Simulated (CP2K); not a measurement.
**CH4MgO (SMILES [CH3][Mg][OH]), run twice**

Aim: energy and gradient of CH4MgO at PM6.

The calculation is run with CP2K 2026.2.

2 further runs of the same task are left out: 2 set aside as unsound or not needed.

## (1) The molecule

The species is CH4MgO (7 atoms), meant as a singlet with charge 0. As SMILES, `[CH3][Mg][OH]`. The shape comes from GFN2-xTB, which is rough for such elements, and wasn't checked as a minimum.

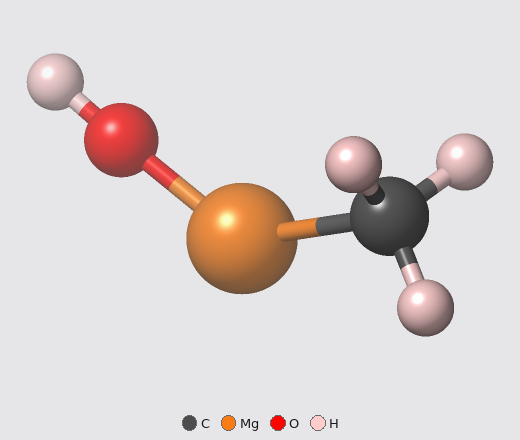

The structure, seen from a chosen angle (carbon dark grey, magnesium orange, oxygen red, hydrogen pink).

## (2) The input as first written

File mol.inp:

```
&FORCE_EVAL
  METHOD QUICKSTEP
  &DFT
    CHARGE 0
    MULTIPLICITY 1
    &QS
      METHOD PM6
      EPS_DEFAULT 1.0E-10
      &SE
        &COULOMB
          CUTOFF [angstrom] 50
          RC_RANGE [angstrom] 0
        &END COULOMB
        &EXCHANGE
          CUTOFF [angstrom] 50
          RC_RANGE [angstrom] 0
        &END EXCHANGE
      &END SE
    &END QS
    &POISSON
      PERIODIC NONE
      POISSON_SOLVER ANALYTIC
    &END POISSON
    # SCF settings
    &SCF
      SCF_GUESS ATOMIC
      EPS_SCF 1.0E-06
      MAX_SCF 3
      ADDED_MOS 2
      &DIAGONALIZATION
        ALGORITHM STANDARD
      &END DIAGONALIZATION
      &MIXING
        METHOD DIRECT_P_MIXING
        ALPHA 0.4
      &END MIXING
    &END SCF
    &PRINT
      &MOMENTS
        PERIODIC F
        REFERENCE COM
        MAX_MOMENT 1
      &END MOMENTS
      &MO ON
        ENERGIES T
        OCCUPATION_NUMBERS T
        NDIGITS 6
        &EACH
          QS_SCF 0
        &END EACH
        ADD_LAST NUMERIC
      &END MO
      &HIRSHFELD OFF
      &END HIRSHFELD
    &END PRINT
  &END DFT
  &SUBSYS
    # box in angstrom
    &CELL
      ABC [angstrom] 12 11.1 10.2
      PERIODIC NONE
    &END CELL
    &COORD
      C      4.738550     6.288640     4.695130
      Mg     6.600470     5.412070     4.490760
      O      7.535930     4.505540     5.576770
      H      3.975160     5.537590     4.532690
      H      4.618920     7.095800     3.982160
      H      4.659100     6.672060     5.704710
      H      8.024840     4.004200     6.217840
    &END COORD
  &END SUBSYS
  # extra output
  &PRINT
    &FORCES ON
    &END FORCES
  &END PRINT
&END FORCE_EVAL

&GLOBAL
  PROJECT_NAME mol
  RUN_TYPE ENERGY_FORCE
  PRINT_LEVEL MEDIUM
&END GLOBAL
```

Command:

```
OMP_NUM_THREADS=1 cp2k.psmp -i mol.inp -o mol.out
```

Output:

```text
CP2K| version string:                                       CP2K version 2026.2
 CP2K| Input file name                                                   mol.inp

[... 168 lines left out ...]
  Step     Update method      Time    Convergence         Total energy    Change
[... 12 lines left out ...]
  Total energy [eV]:                                         -445.02917003679704

  Atomic reference energy [eV]:                               489.89813671452180
  Heat of formation [kcal/mol]:                              1034.70303421888366

 *******************************************************************************
 *   ___                                                                       *
 *  /   \                                                                      *
 * [ABORT]                                                                     *
 *  \___/     SCF run NOT converged. To continue the calculation regardless,   *
 *    |             please set the keyword IGNORE_CONVERGENCE_FAILURE.         *
 *  O/|                                                                        *
 * /| |                                                                        *
 * / \                                                            qs_scf.F:702 *
 *******************************************************************************

 ===== Routine Calling Stack =====

            4 scf_env_do_scf
            3 qs_energies
            2 qs_forces
            1 CP2K

Program received signal SIGABRT: Process abort signal.
```

It took 0.38 s on 1 thread of Arm Neoverse N1, shared host; peak memory 0.14 GiB.

## (3) Diagnosis

No converged result was reached.

The telling line is `\___/     SCF run NOT converged. To continue the calculation regardless,`. What is wrong: few scf steps. Among its listed settings the sound run differs in this, and the input shows the rest: iteration cap 100 in place of 3.

## (4) The mended input

File molecule.inp:

```
&GLOBAL
   PROJECT molecule
   RUN_TYPE ENERGY_FORCE
   PRINT_LEVEL MEDIUM
&END

&FORCE_EVAL
   METHOD QS
   &DFT
      &QS
         METHOD PM6
         EPS_DEFAULT 1.0E-10
         &SE
            &COULOMB
               CUTOFF [angstrom] 50
               RC_RANGE [angstrom] 0
            &END
            &EXCHANGE
               CUTOFF [angstrom] 50
               RC_RANGE [angstrom] 0
            &END
         &END
      &END
      &POISSON
         PERIODIC NONE
         POISSON_SOLVER ANALYTIC
      &END
      &SCF
         SCF_GUESS ATOMIC
         EPS_SCF 1.0E-06
         MAX_SCF 100
         ADDED_MOS 2
         &DIAGONALIZATION
            ALGORITHM STANDARD
         &END
         &MIXING
            METHOD DIRECT_P_MIXING
            ALPHA 0.4
         &END
      &END
      &PRINT
         &MOMENTS
            PERIODIC F
            REFERENCE COM
            MAX_MOMENT 1
         &END
         &MO ON
            ENERGIES T
            OCCUPATION_NUMBERS T
            NDIGITS 6
            &EACH
               QS_SCF 0
            &END
            ADD_LAST NUMERIC
         &END
         &HIRSHFELD OFF
         &END
      &END
   &END
   &SUBSYS
      &CELL
         ABC 12 11.1 10.2
         PERIODIC NONE
      &END
      &COORD
         C      4.738550     6.288640     4.695130
         Mg     6.600470     5.412070     4.490760
         O      7.535930     4.505540     5.576770
         H      3.975160     5.537590     4.532690
         H      4.618920     7.095800     3.982160
         H      4.659100     6.672060     5.704710
         H      8.024840     4.004200     6.217840
      &END
   &END
   &PRINT
      &FORCES ON
      &END
   &END
&END
```

Command:

```
OMP_NUM_THREADS=1 cp2k.psmp -i molecule.inp > molecule.out 2>&1
```

Output:

```text
CP2K| version string:                                       CP2K version 2026.2
[...]
 GLOBAL| Method name                                                        CP2K
[...]
 GLOBAL| Run type                                                   ENERGY_FORCE
[...]
                             - Atoms:                                          7
[...]
                             - Spherical basis functions:                     16
[...]
 Number of electrons:                                                         16
[...]
     1 P_Mix/Diag. 0.40E+00    0.0     0.82466025       -13.9263306670 -1.39E+01
[...]
    16 DIIS/Diag.  0.24E-06    0.0     0.00000063       -18.0896807595 -8.29E-12
  *** SCF run converged in    16 steps ***
  Core-core repulsion energy [eV]:                            561.64293439899154
  Core Hamiltonian energy [eV]:                              -835.86825356388715
  Two-electron integral energy [eV]:                         -436.03985564633876
  Electronic energy [eV]:                                   -1053.88818138705642
  Total energy [eV]:                                         -492.24524698806499
  Atomic reference energy [eV]:                               489.89813671452180
  Heat of formation [kcal/mol]:                               -54.12565301814974
[...]
 SE_DIPOLE| Moment [Debye]         -0.04439923      -0.64562707       1.69924884
 SE_DIPOLE| Derivative [a.u.]       0.00000000       0.00000000       0.00000000
 ENERGY| Total FORCE_EVAL ( QS ) energy [hartree]            -18.089680759454730
 FORCES| Atomic forces [hartree/bohr]
 FORCES|   Atom     x               y               z               |f|
 FORCES|      1 -8.53414576E-03  7.54790365E-03 -8.43364521E-03   1.41749379E-02
 FORCES|      2 -1.03526963E-02  2.99430950E-03  5.82255494E-03   1.22493411E-02
 FORCES|      3  3.19134780E-02 -2.80059996E-02  2.98126298E-02   5.18806224E-02
 FORCES|      4  2.06971685E-03 -9.32421020E-04 -2.13499275E-04   2.28006989E-03
 FORCES|      5  1.15044653E-03 -1.13487791E-03  5.72175372E-04   1.71431028E-03
 FORCES|      6  2.57051152E-03 -9.66372743E-04  2.15313967E-04   2.75458996E-03
 FORCES|      7 -1.88173108E-02  2.04974581E-02 -2.77755296E-02   3.93156078E-02
 FORCES| Sum    -1.80411242E-16  1.38777878E-16 -1.52655666E-16
 FORCES| Total atomic force                                       2.74064350E-16
[...]
```

Wall time 0.44 s (1 thread of Arm Neoverse N1, shared host); peak memory 0.13 GiB.

## (5) Summary of results

At PM6:

| quantity | value |
| --- | --- |
| total energy | -18.08968 Eh |
| dipole moment | 1.82 D |
| HOMO energy | -10.31 eV |
| LUMO energy | 0.56 eV |
| HOMO–LUMO gap | 10.87 eV |
| heat of formation at this unrelaxed shape | -54.1 kcal/mol |
| largest force on an atom | 2.668 eV/Å |

In words: The largest force is 2.67 eV/Å: the shape isn't a stationary point for this species at this level.
